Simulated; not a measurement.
# CH4B2Te: geometry optimisation

Aim: relax CH4B2Te at this level.

The runs use an electronic-structure code; RKS SPW92 (LDA)/def2-SVP.

### Step 1. The starting structure

SMILES `B1B[Te]C1`, 8 atoms, charge 0, spin multiplicity 1.

Atoms are counted from 1 here; the program's logs count them from 0.

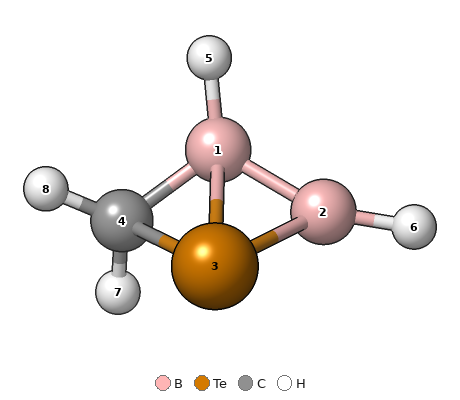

As it starts; boron pink, tellurium orange, carbon grey, hydrogen white; atoms are numbered from 1 in the order of the file.

As a file:

| atom | x (Å) | y (Å) | z (Å) |
| --- | --- | --- | --- |
| B1 | -0.58244 | 0.40469 | -0.28816 |
| B2 | 0.54709 | 1.32724 | 0.48766 |
| Te3 | 0.73125 | -0.61654 | 1.49458 |
| C4 | -0.04059 | -1.04102 | -0.58761 |
| H5 | -1.78371 | 0.59398 | -0.16698 |
| H6 | 1.06144 | 2.36370 | 0.83008 |
| H7 | 0.88896 | -1.18668 | -1.16183 |
| H8 | -0.72989 | -1.90267 | -0.66364 |

### Step 2. Relaxation

input.yaml reads:

```yaml
crystal:
  periodic: [false, false, false]
  atoms:
    - { symbol: B, position_ang: [-0.582437, 0.404689, -0.288163] }
    - { symbol: B, position_ang: [0.547088, 1.327244, 0.487658] }
    - { symbol: Te, position_ang: [0.731245, -0.616541, 1.49458] }
    - { symbol: C, position_ang: [-0.040593, -1.041023, -0.587605] }
    - { symbol: H, position_ang: [-1.783709, 0.593978, -0.166984] }
    - { symbol: H, position_ang: [1.061436, 2.363703, 0.83008] }
    - { symbol: H, position_ang: [0.888955, -1.186682, -1.161829] }
    - { symbol: H, position_ang: [-0.729885, -1.902667, -0.663637] }
basis:
  gaussian: { orbitals: def2-SVP }
hamiltonian:
  xc: lda
output:
  forces: true
relax:
  f_tol: 0.003
  max_steps: 120
```

Started as:

```sh
$ dft run input.yaml --threads 1 --pin off --max-ram 2560MiB --backend cpu --events-out ev --progress --plain --runs-dir out
```

The log of the run, shortened:

```text
Warning: RAYON_NUM_THREADS=1 ignored (pool sized by the plan → 1); use --threads N
[...]
Functional definition: SPW92
[...]
1018 factors; their error is unknown
[...]
mean field -9708.61654519 eV, -356.7850772991 hartree, gradient 2.4e-5 eV, S^2 0.000000; 0 other end points of the search recorded, 0 dependent functions left out
[...]
reference -9708.61657615 eV, -356.7850784369 hartree; 22, 22 occupied and 66, 66 virtual orbitals, 1018 factors
relax step   1: F+E_penalty+E_count = -9708.61654519 eV  Δ(F+E_penalty+E_count) = +0.000e0 eV  max|allowed force component| = 5.263e-1 eV/Å  Δτ_max = 0.0000 Å  (29 SCF iters, accepted)
[...]
relax step   5: F+E_penalty+E_count = -9708.63306720 eV  Δ(F+E_penalty+E_count) = +1.212e-4 eV  max|allowed force component| = 2.960e-2 eV/Å  Δτ_max = 0.0070 Å  (32 SCF iters, rejected (line search))
[...]
relax step   6: F+E_penalty+E_count = -9708.63325205 eV  Δ(F+E_penalty+E_count) = -6.363e-5 eV  max|allowed force component| = 2.764e-3 eV/Å  Δτ_max = 0.0032 Å  (25 SCF iters, accepted)
1018 factors; their error is unknown
[...]
mean field -9708.63325205 eV, -356.7856912647 hartree, gradient 7.3e-6 eV, S^2 0.000000; 1 other end points of the search recorded, 0 dependent functions left out
[...]
reference -9708.63328290 eV, -356.7856923986 hartree; 22, 22 occupied and 66, 66 virtual orbitals, 1018 factors
Total energy: -9708.63328290 eV, -356.7856923986 hartree
Atom 0 at    -0.571401     0.399275    -0.288869 Å, force    -0.000603    -0.002764    -0.001510 eV/Å
Atom 1 at     0.544817     1.320265     0.480129 Å, force     0.000914    -0.000646    -0.000163 eV/Å
Atom 2 at     0.717520    -0.606750     1.467322 Å, force     0.000578     0.002020     0.000600 eV/Å
Atom 3 at    -0.038611    -1.037640    -0.579008 Å, force    -0.000143     0.002510     0.000614 eV/Å
Atom 4 at    -1.774314     0.590778    -0.159020 Å, force     0.001932     0.000180     0.000528 eV/Å
Atom 5 at     1.056227     2.357552     0.836893 Å, force    -0.001279    -0.001822     0.000184 eV/Å
Atom 6 at     0.891152    -1.183201    -1.157047 Å, force    -0.001820     0.000182     0.000845 eV/Å
Atom 7 at    -0.733290    -1.897579    -0.656300 Å, force     0.000419     0.000341    -0.001098 eV/Å
Dipole moment:     0.184369    -0.245980     0.082245 e Å
```

Run time: 21 s. Hardware: 1 thread of Arm Neoverse N1, shared host; peak memory 0.13 GiB.

Step by step:

| step | energy from step 1 (eV) | largest force component (eV/Å) |
| --- | --- | --- |
| 1 | 0.0000 | 0.5263 |
| 2 | -0.0142 | 0.1772 |
| 3 | -0.0162 | 0.0417 |
| 4 | -0.0166 | 0.0341 |
| 5 | -0.0165 | 0.0296 |
| 6 | -0.0167 | 0.0028 |

Bond lengths before and after, largest changes first:

| bond | before (Å) | after (Å) | change (Å) |
| --- | --- | --- | --- |
| B1–Te3 | 2.439 | 2.400 | -0.039 |
| Te3–C4 | 2.261 | 2.224 | -0.037 |
| B2–Te3 | 2.197 | 2.172 | -0.025 |
| B1–B2 | 1.652 | 1.639 | -0.013 |
| B1–C4 | 1.573 | 1.560 | -0.013 |
| B2–H6 | 1.207 | 1.210 | +0.004 |
| B1–H5 | 1.222 | 1.225 | +0.003 |
| C4–H7 | 1.102 | 1.104 | +0.002 |

### Step 3. Results

```
             quantity      value
        energy gained  0.0167 eV
root mean square move    0.015 Å
        dipole moment     1.53 D
```

Bond lengths: B1–B2 1.639 Å, B1–Te3 2.400 Å, B1–C4 1.560 Å, B1–H5 1.225 Å, B2–Te3 2.172 Å, B2–H6 1.210 Å, Te3–C4 2.224 Å, C4–H7 1.104 Å, C4–H8 1.108 Å. Angles: B2–B1–Te3 61.7°, B2–B1–C4 111.9°, B2–B1–H5 122.1°, Te3–B1–C4 64.3°, Te3–B1–H5 121.0°, C4–B1–H5 119.9°, B1–B2–Te3 76.6°, B1–B2–H6 155.2°, Te3–B2–H6 126.4°, B1–Te3–B2 41.6°, B1–Te3–C4 39.2°, B2–Te3–C4 74.1°, B1–C4–Te3 76.5°, B1–C4–H7 120.4°, B1–C4–H8 120.9°, Te3–C4–H7 102.8°, Te3–C4–H8 115.3°, H7–C4–H8 112.9°. No frequencies were computed here.
